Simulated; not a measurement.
**Single-point calculation of SnHCl$_{3}$O (charge −1)**

- system: SnHCl$_{3}$O, charge −1, multiplicity 2
- method: PBE0/def2-SVP, UKS, dispersion D4, core potentials def2-SVP

The geometry was optimised with PBE0/def2-SVP.

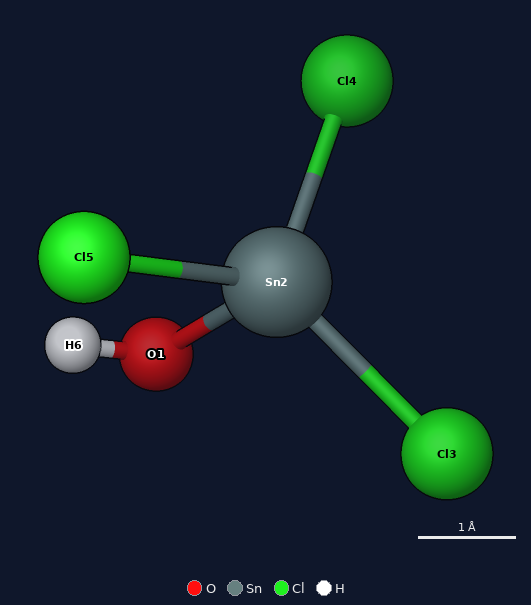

**Figure 1.** The structure (ball-and-stick view, seen at a tilt; atoms are numbered from 1 in the order of the input). Sticks mark near contacts.

## Input
```yaml
crystal:
  periodic: [false, false, false]
  atoms:
    - {symbol: O, position_ang: [-0.727713, 0.383258, 1.160975]}
    - {symbol: Sn, position_ang: [0.364059, -0.339125, -0.368261]}
    - {symbol: Cl, position_ang: [1.896299, -1.801168, 0.978658]}
    - {symbol: Cl, position_ang: [-1.365610, -1.688957, -1.537057]}
    - {symbol: Cl, position_ang: [0.659284, 2.057047, -1.227258]}
    - {symbol: H, position_ang: [-0.784019, 1.324847, 0.946844]}
basis:
  gaussian:
    orbitals: def2-SVP
total_charge: -1
magnetization:
  spin_polarized: true
  initial_magnetization: 1
hamiltonian:
  xc: {name: PBE0}
  dispersion: d4
```

Run on 1 thread of Arm Neoverse N1, 24 GiB of memory available, shared host.

Launch command:
```bash
dft run molecule.yaml --threads 1 --pin off --max-ram 3480MiB --events-out events.jsonl --progress --plain --runs-dir runs
```

## The program's output
```
Functional definition: PBE0
  name "PBE0"
  parameter a = 0.25
  parameter kappa = 0.804
  parameter beta = 0.06672455060314922
  exchange = (1 - a)*pbe_x(kappa = kappa, mu = beta*pi^2/3) + a*exact_x
  correlation = pbe_c(beta = beta)
999 factors; integrals over basis functions are off by at most 9.7e-4 eV
mean field evaluation 1: about -45438.1024 eV, gradient 2.5e1 eV
mean field evaluation 2: about -45428.8887 eV, gradient 5.4e1 eV
mean field evaluation 4: about -45440.7501 eV, gradient 2.4e0 eV
mean field evaluation 8: about -45440.8820 eV, gradient 1.4e-1 eV
mean field evaluation 16: about -45440.8821 eV, gradient 2.1e-4 eV
mean field -45440.88211625 eV, -1669.9216168362 hartree, gradient 2.1e-5 eV, S^2 0.753670; 0 other end points of the search recorded, 0 dependent functions left out
reference -45440.88214270 eV, -1669.9216178082 hartree; 42, 41 occupied and 57, 58 virtual orbitals, 999 factors
Total energy: -45441.07847825 eV, -1669.9288330063 hartree
```

## Key numbers

| quantity | value |
| --- | --- |
| outcome | converged |
| total energy | −1669.928833 hartree |
| SCF energy | −1669.921618 hartree |
| dispersion energy | −0.007215 hartree |
| basis functions | 99 |
| ⟨S²⟩ | 0.754 |
| SCF solution under orbital rotations | stable |
| wall time | 15 s |
| peak memory | 0.34 GiB |
